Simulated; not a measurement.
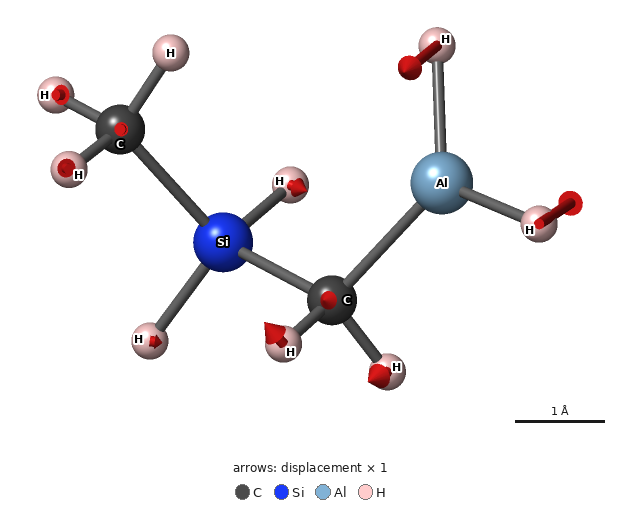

This is a relaxation of C2H9AlSi. The starting structure is drawn; red arrows show the displacements, at their true length. The two geometries are superimposed by the best rigid fit.

Style: ball-and-stick. Shown at a tilt.

The start comes from PBE-D4/def2-SVP.

Level of theory: RKS PBE0-D4/def2-TZVP.

Input
```yaml
crystal:
  periodic: [false, false, false]
  atoms:
    - {symbol: C, position_ang: [-1.595018, 0.308083, 0.989107]}
    - {symbol: Si, position_ang: [-0.460478, -1.051943, 0.319372]}
    - {symbol: C, position_ang: [1.254320, -0.361724, -0.055160]}
    - {symbol: Al, position_ang: [1.344373, 1.024269, -1.449416]}
    - {symbol: H, position_ang: [-1.186231, 0.739894, 1.926150]}
    - {symbol: H, position_ang: [-1.709785, 1.128547, 0.250317]}
    - {symbol: H, position_ang: [-2.605557, -0.089554, 1.213533]}
    - {symbol: H, position_ang: [-1.052913, -1.619264, -0.948447]}
    - {symbol: H, position_ang: [-0.400647, -2.179166, 1.322680]}
    - {symbol: H, position_ang: [1.709709, 0.048729, 0.876057]}
    - {symbol: H, position_ang: [1.937294, -1.184427, -0.370291]}
    - {symbol: H, position_ang: [2.761043, 1.657751, -1.854773]}
    - {symbol: H, position_ang: [0.024391, 1.544106, -2.204228]}
basis:
  gaussian: {orbitals: def2-TZVP}
hamiltonian: {xc: pbe0, dispersion: d4}
relax: {f_tol: 0.005, max_steps: 150}
```

Command:
```bash
dft run in.yaml --threads 4 --pin off --events-out ev --progress --plain --max-ram 10444MiB
```

**Atoms of which element are displaced furthest, and by how much?**

Hydrogen: up to 1.63 Å, against 0.22 Å for carbon.

**What did the optimiser do to the structure, and how much energy did it gain?**

The atom that moves furthest after the best rigid fit is H12 (1.63 Å). By element the largest moves are H 1.63 Å, C 0.22 Å, Si 0.10 Å, Al 0.03 Å. Some distances before and after: C3–Al4 1.968 → 1.945 Å, C1–Si2 1.894 → 1.872 Å, Si2–H9 1.510 → 1.491 Å, C3–H10 1.115 → 1.096 Å. Bond angles that change, for instance: Si2–C3–Al4 116.1° → 112.1°, H10–C3–H11 104.9° → 108.1°, Al4–C3–H11 106.9° → 109.4°. Among other motions, groups turn about C3–Al4 by about 75°. Over 25 accepted moves (29 points after the start) the energy falls by 0.083 eV. Largest force component: 0.49 eV/Å at the start, 0.002 eV/Å at the end. The line search rejected the trial steps at points 9, 10, 20, 24 of the run, counted from 0. The forces were under the threshold at step 3 (counted from 0), but the run went on from there.

The PBE0-D4/def2-TZVP relaxation behind this (13 atoms in its input) took 69 s (wall time) on 4 threads of Intel Xeon Platinum 8488C. The host was shared, so the time is rough. The program was a development build.
